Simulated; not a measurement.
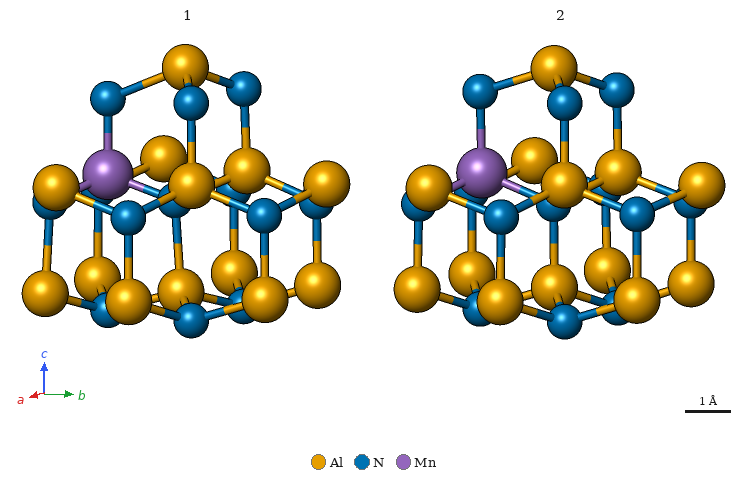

Two geometries of a defect cell of composition Al₄₇N₄₈Mn (cell charge +4), drawn at one scale. One is the start of a relaxation, the other its converged end. A ball-and-stick model of the atoms within 4.2 Å of the atom that moves most (axes of the cell of the calculation (origin shifted)), seen slightly off an axis.

The calculation used DFT, PBEsol, PAW, plane waves. Settings: plane-wave cutoff 420 eV; k-point mesh 1 × 1 × 1; mesh shifted by (0.25, 0.25, 0.25); collinear spin; atoms relaxed in a fixed cell; force threshold 0.03 eV/Å; at most 80 steps.

### Which geometry has the lower energy?

Structure 1 is the relaxed one. The energy falls by 2.205 eV per cell of the calculation in 7 geometry steps. Largest force component: 2 eV/Å at the start, 0.028 eV/Å at the end. An N atom moves most: 0.18 Å roughly along [−1 −3 2]. Largest moves by element: N 0.18 Å, Al 0.12 Å, Mn 0.04 Å. The lattice vectors keep their values. Some distances before and after: Al–N 1.908 → 2.081 Å, Mn–N 1.898 → 1.727 Å, Al–N 1.880 → 2.033 Å, Al–N 1.909 → 2.061 Å. Bond angles that change, for instance: Al–N–Al 111.4° → 103.5°, Al–N–Mn 107.8° → 115.3°, N–Al–N 107.6° → 101.6°. The program noted that the starting moments weren't kept. The run took 10 s on 1 × NVIDIA GB200 with 8 threads of Arm Neoverse-V2, peak memory 2 GiB.

Limits of the set-up: the cell is charged, on a uniform background, and energies carry no finite-size correction.
